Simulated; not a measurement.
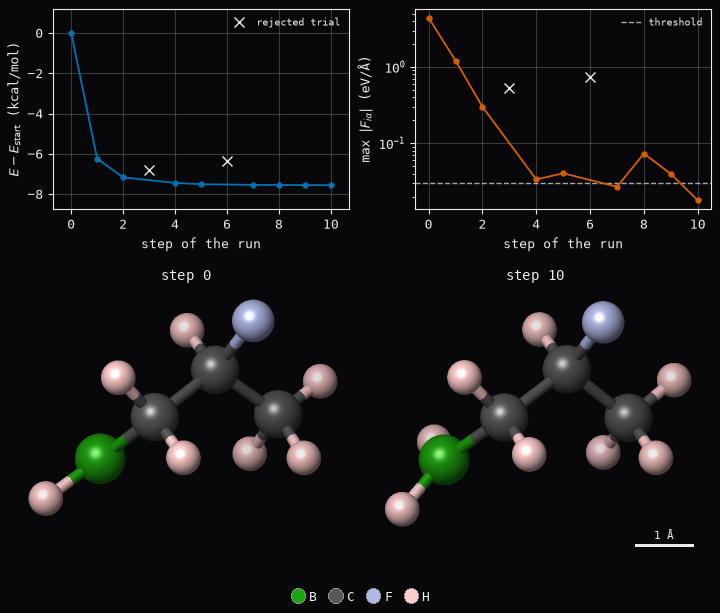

First and last geometry of a relaxation of C3H8BF (coarse preliminary run), with the history of the run. The picture is a ball-and-stick view, seen from a free direction.

The start comes from a force field.

These are results of RKS PBE-D4/def2-SVP, not measurements. (force threshold 0.03 eV/Å; at most 200 steps)

Question: Did the run converge, and what did it change?

Answer: It converged. The largest move after the best rigid fit is that of an H atom, 0.35 Å. By element the largest moves are H 0.35 Å, B 0.09 Å, C 0.07 Å, F 0.06 Å. Near-neighbour distances that change, for instance: C–H 1.037 → 1.108 Å, C–H 1.143 → 1.109 Å, C–H 1.080 → 1.112 Å, C–C 1.491 → 1.521 Å. Bond angles that change, for instance: B–C–H 108.4° → 99.5°, B–C–C 111.4° → 118.8°, H–C–H 101.2° → 108.5°. Over 8 accepted moves (10 points after the start) the energy falls by 7.56 kcal/mol. The largest force component goes from 4.4 to 0.018 eV/Å. The line search rejected the trial steps at points 3, 6 of the run, counted from 0. The forces were under the threshold at step 7 (counted from 0), but the run went on from there.

| step | E − E(0), kcal/mol | largest force component, eV/Å | note |
| --- | --- | --- | --- |
| 0 | 0.00 | 4.3918 |  |
| 1 | -6.25 | 1.2118 |  |
| 2 | -7.17 | 0.3005 |  |
| 3 | -6.83 | 0.5304 | rejected |
| 4 | -7.44 | 0.0337 |  |
| 5 | -7.51 | 0.0406 |  |
| 6 | -6.37 | 0.7344 | rejected |
| 7 | -7.54 | 0.0271 |  |
| 8 | -7.55 | 0.0735 |  |
| 9 | -7.55 | 0.0397 |  |
| 10 | -7.56 | 0.0179 |  |

The run behind this (13 atoms in its input) needed 14 s of wall time on 4 threads of Arm Neoverse V1. The command was `dft run in.yaml --threads 4 --pin off --events-out ev --progress --plain --max-ram 10444MiB`. The host was shared, and the program was a development build.
